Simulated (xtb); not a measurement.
# GFN2-xTB run of SbHCl (SMILES [Cl][SbH])

Aim: the vertical ionisation energy of SbHCl at GFN2-xTB, from 2 runs. 

The results are computed with xtb 6.7.1.

### 1 Starting point

SbHCl: 3 atoms, total charge 0, spin state doublet. SMILES: `[Cl][SbH]`. Geometry: relaxed at PBE0-D4/def2-TZVP.

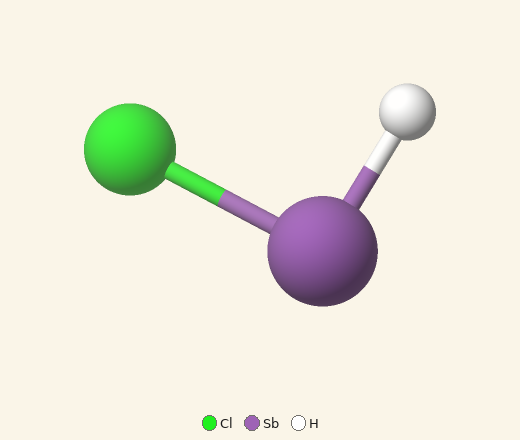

The structure, seen from a chosen angle (chlorine green, antimony purple, hydrogen white).

### 2 Energy and one-electron properties at GFN2-xTB

File detailed.inp:

```
$cube
   step=0.4
$write
   density=true
   spin density=true
$end
```

File mol.coord:

```
$coord
      2.709111372264      0.672553527754      1.540126791570  cl
     -1.185803143203      1.192039239414     -0.514572423736  sb
     -1.543906243819     -1.987047020044     -1.050687725292  h
$end
```

Command:

```
$ xtb mol.coord --sp -c 0 --uhf 1 -I detailed.inp --parallel 1 | tee xtb.out
```

The log of the run:

```text
* xtb version 6.7.1
[...]
          :  # basis functions                  21          :
[...]
          :  # electrons                        13          :
[...]
          :  Hamiltonian                  GFN2-xTB          :
[...]
          :  net charge                          0          :
          :  unpaired electrons                  1          :
[...]
   *** convergence criteria satisfied after 11 iterations ***
[...]
         ::                     SUMMARY                     ::
         :::::::::::::::::::::::::::::::::::::::::::::::::::::
         :: total energy              -7.296113081262 Eh    ::
         :: gradient norm              0.008556797110 Eh/a0 ::
         :: HOMO-LUMO gap              2.431179125970 eV    ::
         ::.................................................::
         :: SCC energy                -7.299946529998 Eh    ::
         :: -> isotropic ES            0.014652433322 Eh    ::
         :: -> anisotropic ES          0.000837223643 Eh    ::
         :: -> anisotropic XC          0.000369582812 Eh    ::
         :: -> dispersion             -0.001580946240 Eh    ::
         :: repulsion energy           0.003833448736 Eh    ::
         :: add. restraining           0.000000000000 Eh    ::
         :: total charge               0.000000000000 e     ::
         :::::::::::::::::::::::::::::::::::::::::::::::::::::
[...]
         7        1.0000           -0.3241474              -8.8205 (HOMO)
         8                         -0.2348032              -6.3893 (LUMO)
[...]
     #   Z          covCN         q      C6AA      α(0)
     1  17 cl       0.818    -0.230   106.335    15.775
     2  51 sb       1.753     0.296   399.069    39.131
     3   1 h        0.935    -0.066     4.512     3.321
[...]
     #   Z sym  total        # sym  WBO       # sym  WBO       # sym  WBO
 ---------------------------------------------------------------------------
     1  17 cl   1.232 --     2 sb   1.208
     2  51 sb   2.179 --     1 cl   1.208     3 h    0.971
     3   1 h    0.996 --     2 sb   0.971
 ---------------------------------------------------------------------------
[...]
molecular dipole:
                 x           y           z       tot (Debye)
 q only:       -0.872       0.330      -0.437
   full:       -0.900       0.267      -0.459       2.656
molecular quadrupole (traceless):
[...]
          | TOTAL ENERGY               -7.296113081262 Eh   |
          | GRADIENT NORM               0.008556797110 Eh/α |
          | HOMO-LUMO GAP               2.431179125970 eV   |
           -------------------------------------------------
[...]
```

Standard error:

```text
normal termination of xtb
```

Run time: 0.09 s. Hardware: 1 thread of Intel Xeon 6975P-C (Granite Rapids), shared host.

Atomic charges (e):

```
atom  Mulliken
 Cl1    -0.230
 Sb2    +0.296
  H3    -0.066
```

### 3 The singlet cation, same level

File input.inp:

```
$cube
   step=0.4
$write
   density=true
   spin density=true
$end
```

File coord:

```
$coord
      2.709111372264      0.672553527754      1.540126791570  cl
     -1.185803143203      1.192039239414     -0.514572423736  sb
     -1.543906243819     -1.987047020044     -1.050687725292  h
$end
```

Command:

```
$ xtb coord -I input.inp -c 1 --parallel 1 > run.log 2> xtb.err
```

The log of the run:

```text
* xtb version 6.7.1
[...]
          :  # basis functions                  21          :
[...]
          :  # electrons                        12          :
[...]
          :  Hamiltonian                  GFN2-xTB          :
[...]
          :  net charge                          1          :
          :  unpaired electrons                  0          :
[...]
   *** convergence criteria satisfied after 18 iterations ***
[...]
         ::                     SUMMARY                     ::
         :::::::::::::::::::::::::::::::::::::::::::::::::::::
         :: total energy              -6.841061004568 Eh    ::
         :: gradient norm              0.020502402412 Eh/a0 ::
         :: HOMO-LUMO gap              1.793358437867 eV    ::
         ::.................................................::
         :: SCC energy                -6.844894453304 Eh    ::
         :: -> isotropic ES            0.147630446647 Eh    ::
         :: -> anisotropic ES         -0.006019682180 Eh    ::
         :: -> anisotropic XC         -0.008157116739 Eh    ::
         :: -> dispersion             -0.001212389196 Eh    ::
         :: repulsion energy           0.003833448736 Eh    ::
         :: add. restraining           0.000000000000 Eh    ::
         :: total charge               1.000000000000 e     ::
         :::::::::::::::::::::::::::::::::::::::::::::::::::::
[...]
         6        2.0000           -0.6545937             -17.8124 (HOMO)
         7                         -0.5886890             -16.0190 (LUMO)
[...]
     #   Z          covCN         q      C6AA      α(0)
     1  17 cl       0.818     0.188    93.649    14.804
     2  51 sb       1.753     0.660   374.075    37.886
     3   1 h        0.935     0.152     1.379     1.836
[...]
     #   Z sym  total        # sym  WBO       # sym  WBO       # sym  WBO
 ---------------------------------------------------------------------------
     1  17 cl   1.750 --     2 sb   1.720
     2  51 sb   2.666 --     1 cl   1.720     3 h    0.946
     3   1 h    0.977 --     2 sb   0.946
 ---------------------------------------------------------------------------
[...]
molecular dipole:
                 x           y           z       tot (Debye)
 q only:       -0.508       0.612      -0.210
   full:       -0.704       0.820      -0.294       2.847
molecular quadrupole (traceless):
[...]
          | TOTAL ENERGY               -6.841061004568 Eh   |
          | GRADIENT NORM               0.020502402412 Eh/α |
          | HOMO-LUMO GAP               1.793358437867 eV   |
           -------------------------------------------------
[...]
```

Standard error:

```text
normal termination of xtb
```

Wall time 0.074 s (1 thread of Intel Xeon 6975P-C (Granite Rapids), shared host).

Atomic charges (e):

| atom | Mulliken |
| --- | --- |
| Cl1 | +0.188 |
| Sb2 | +0.660 |
| H3 | +0.152 |

### 4 Results

At GFN2-xTB:

| quantity | value |
| --- | --- |
| doublet SbHCl: total energy | -7.29611 Eh |
| doublet SbHCl: dipole moment | 2.66 D |
| doublet SbHCl: HOMO energy (partly filled) | -8.82 eV |
| doublet SbHCl: LUMO energy | -6.39 eV |
| doublet SbHCl: dispersion energy | -4.15 kJ/mol |
| doublet SbHCl: mean polarisability (D4 model) | 58.2 bohr³ |
| singlet cation: total energy | -6.84106 Eh |
| singlet cation: HOMO energy | -17.81 eV |
| singlet cation: LUMO energy | -16.02 eV |
| singlet cation: HOMO–LUMO gap | 1.79 eV |
| singlet cation: dispersion energy | -3.18 kJ/mol |
| singlet cation: mean polarisability (D4 model) | 54.5 bohr³ |
| vertical ionisation energy (to the singlet cation) | 12.383 eV |

In words: The vertical ionisation energy comes to 12.38 eV (286 kcal/mol). Only the singlet of the ionised species was computed; a triplet could lie lower. xTB total energies overstate such differences by several eV unless an empirical shift is taken off; none is applied here. Mulliken charges (singlet cation) run from +0.15 on H3 to +0.66 on Sb2.
